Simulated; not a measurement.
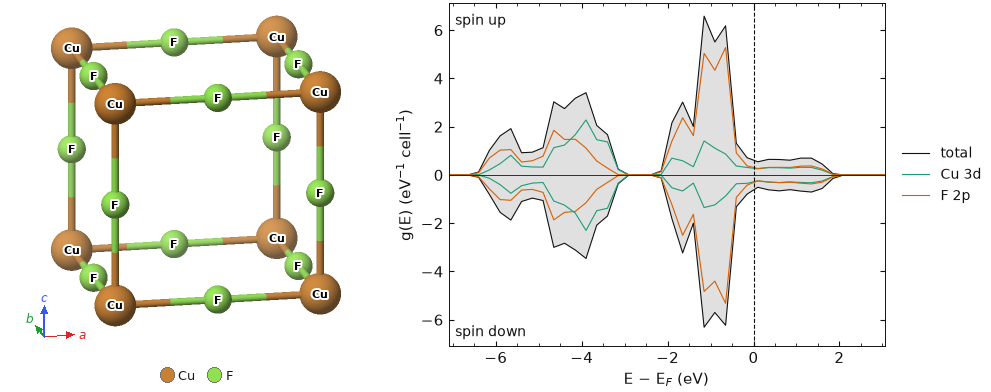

What does this figure show?

Density of states of CuF$_{3}$, space group Pm-3m, 4 atoms in the cell, a structure borrowed from another compound, beside the structure. Level of theory: DFT with PBE, PAW plane waves, Ueff = 2.67 eV on Cu d, spin-polarised, 6×6×6 k mesh, 420 eV cutoff. Energies are counted from the Fermi level. The partial curves are projected on Löwdin-orthogonalised atomic shells. Spin-down states are drawn negative.

It is a metal. The density of states at the Fermi level is about 1.3 per eV and cell (mean within 0.25 eV), or 0.32 per atom. By projected weight, the states within 0.3 eV of the Fermi level are F 2p (50 %) and Cu 3d (45 %). At the Fermi level spin up gives about 0.63 and spin down about 0.65 states per eV, a polarisation (up − down)/(up + down) of about 0.0. Over the range shown, the centre of the Cu 3d weight lies 2.8 eV below the Fermi level, and about 90 % of the shell is filled.

The structure was built from a prototype or by substitution, so it need not be a known phase. Some starting moments didn't survive the run. The cell is at 5 GPa in this functional.

Timing: the run behind this (4 atoms in its input) took 21 s on one thread (processor not recorded). The program was a development build.
